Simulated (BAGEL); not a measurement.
**HF/def2-SVPD (density fitting with cc-pvqz-jkfit) run of AlClF2 (SMILES [F][Al]([F])[Cl])**

Aim: the vertical singlet–triplet gap of AlClF2 at HF/def2-SVPD (density fitting with cc-pvqz-jkfit), from 2 runs. 

The results are computed with BAGEL 1.2.2.

11 further runs of the same task are left out: 1 that didn't finish, 10 set aside as unsound or not needed.

## (1) The molecule

AlClF2: 4 atoms, total charge 0, spin state singlet. SMILES: `[F][Al]([F])[Cl]`. The coordinates come from a PBE0-D4/def2-TZVP relaxation.

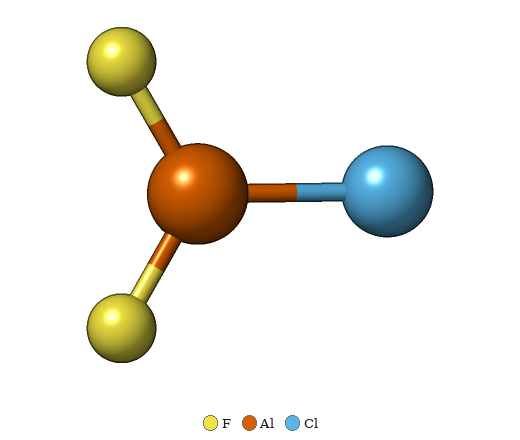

The structure, seen from a chosen angle (fluorine yellow, aluminium orange, chlorine blue).

## (2) The energy at HF/def2-SVPD (density fitting with cc-pvqz-jkfit)

job.json reads:

```json
{ "bagel": [

{
  "title": "molecule",
  "basis": "def2-svpd.json",
  "df_basis": "cc-pvqz-jkfit",
  "angstrom": true,
  "geometry": [
    { "atom": "F", "xyz": [       0.997200,       0.721760,       1.149640 ] },
    { "atom": "Al", "xyz": [       0.069280,      -0.050750,       0.053570 ] },
    { "atom": "F", "xyz": [       0.273490,      -1.653820,      -0.164660 ] },
    { "atom": "Cl", "xyz": [      -1.339980,       0.982810,      -1.038560 ] }
  ]
},

{ "title": "hf" },

{ "title": "print", "file": "orbitals.molden", "orbitals": true }

]}
```

The basis set def2-SVPD is read from a file made from the Basis Set Exchange's data (not shown).

The run is started by

```console
BAGEL_NUM_THREADS=1 BAGEL job.json > job.out
```

What it wrote:

```text
* using 1 threads per process

  ===============================================================
  ===============================================================

  *** Geometry ***

  { "atom" : "F", "xyz" : [      1.884435,      1.363929,      2.172505 ] },
  { "atom" : "Al", "xyz" : [      0.130920,     -0.095904,      0.101233 ] },
  { "atom" : "F", "xyz" : [      0.516821,     -3.125267,     -0.311162 ] },
  { "atom" : "Cl", "xyz" : [     -2.532195,      1.857242,     -1.962594 ] },

  Number of auxiliary basis functions:      508

  Since a DF basis is specified, we compute 2- and 3-index integrals:
    o Being stored without compression. Storage requirement is 0.038 GB

  Number of basis functions:       97
  Number of electrons      :       48

    * METHOD: MOLECULE                             0.24

  *** RHF ***

  === Nuclear Repulsion ===
   198.3479351707

      * DIIS with orbital gradients will be used.

  === RHF iteration (def2-svpd.json) ===
      0       -899.83641907          0.02369211           0.08
      1       -900.01695608          0.01833390           0.08
      2       -900.16314784          0.00110357           0.08
      3       -900.16407306          0.00023111           0.08
      4       -900.16412779          0.00006448           0.08
      5       -900.16413200          0.00001448           0.08
      6       -900.16413226          0.00000379           0.08
      7       -900.16413228          0.00000112           0.08
      8       -900.16413228          0.00000043           0.08
      9       -900.16413228          0.00000013           0.08
     10       -900.16413228          0.00000004           0.08
     11       -900.16413228          0.00000001           0.08
     12       -900.16413228          0.00000000           0.08
    * SCF iteration converged.

    * Permanent dipole moment:
           (    0.131121,    -0.096431,     0.102127) a.u.

    * METHOD: HF                                   1.21

    * METHOD: PRINT                                0.02

  ===============================================================
```

Run time: 1.6 s. Hardware: 1 thread of Arm Neoverse V1, shared host; peak memory 0.13 GiB.

## (3) The triplet

input.json reads:

```json
{ "bagel": [

{
  "title": "molecule",
  "basis": "def2-svpd.json",
  "df_basis": "cc-pvqz-jkfit",
  "angstrom": true,
  "geometry": [
    { "atom": "F", "xyz": [    0.997200,    0.721760,    1.149640 ] },
    { "atom": "Al", "xyz": [    0.069280,   -0.050750,    0.053570 ] },
    { "atom": "F", "xyz": [    0.273490,   -1.653820,   -0.164660 ] },
    { "atom": "Cl", "xyz": [   -1.339980,    0.982810,   -1.038560 ] }
  ]
},
{ "title": "uhf", "nopen": 2 },
{ "title": "print", "file": "orbitals.molden", "orbitals": true }

]}
```

The basis set def2-SVPD is read from a file made from the Basis Set Exchange's data (not shown).

The run is started by

```console
BAGEL_NUM_THREADS=1 BAGEL input.json > input.out
```

What it wrote:

```text
* using 1 threads per process

  ===============================================================
  ===============================================================

  *** Geometry ***

  { "atom" : "F", "xyz" : [      1.884435,      1.363929,      2.172505 ] },
  { "atom" : "Al", "xyz" : [      0.130920,     -0.095904,      0.101233 ] },
  { "atom" : "F", "xyz" : [      0.516821,     -3.125267,     -0.311162 ] },
  { "atom" : "Cl", "xyz" : [     -2.532195,      1.857242,     -1.962594 ] },

  Number of auxiliary basis functions:      508

  Since a DF basis is specified, we compute 2- and 3-index integrals:
    o Being stored without compression. Storage requirement is 0.038 GB

  Number of basis functions:       97
  Number of electrons      :       48

    * METHOD: MOLECULE                             0.24

  *** Open-shell HF ***

  === Nuclear Repulsion ===
   198.3479351707

      * DIIS with orbital gradients will be used.

  === UHF iteration (def2-svpd.json) ===
      0       -899.49429159          0.04961595           0.17
      1       -899.67118771          0.04410614           0.17
      2       -899.79508515          0.02758759           0.17
      3       -899.89754721          0.00147041           0.17
      4       -899.89906251          0.00048508           0.17
      5       -899.89931156          0.00018725           0.17
      6       -899.89937583          0.00006618           0.17
      7       -899.89938530          0.00002332           0.17
      8       -899.89938682          0.00001107           0.17
      9       -899.89938708          0.00000499           0.17
     10       -899.89938710          0.00000232           0.17
     11       -899.89938711          0.00000157           0.17
     12       -899.89938712          0.00000142           0.17
     13       -899.89938712          0.00000136           0.17
     14       -899.89938713          0.00000128           0.17
     15       -899.89938715          0.00000098           0.17
     16       -899.89938718          0.00000053           0.17
     17       -899.89938718          0.00000024           0.17
     18       -899.89938718          0.00000008           0.16
     19       -899.89938718          0.00000003           0.16
     20       -899.89938718          0.00000002           0.16
     21       -899.89938718          0.00000001           0.16
    * SCF iteration converged.

    * S^2 (UHF) is 2.0100

    * Permanent dipole moment:
           (    1.513258,    -1.099483,     1.154031) a.u.

    * METHOD: UHF                                  3.88

    * METHOD: PRINT                                0.02

  ===============================================================
```

Run time: 4.5 s. Hardware: 1 thread of Arm Neoverse V1, shared host; peak memory 0.13 GiB.

## (4) Summary of results

Level: HF/def2-SVPD (density fitting with cc-pvqz-jkfit).

```
                                        quantity          value
                           singlet: total energy  -900.16413 Eh
                          singlet: dipole moment         0.49 D
                            singlet: HOMO energy      -13.49 eV
                            singlet: LUMO energy        0.69 eV
                          singlet: HOMO–LUMO gap       14.18 eV
                           triplet: total energy  -899.89939 Eh
                          triplet: dipole moment         5.59 D
                                   triplet: ⟨S²⟩          2.010
vertical energy of the triplet above the singlet       7.204 eV
```

At this shape the triplet lies 7.20 eV (695 kJ/mol) above the singlet.
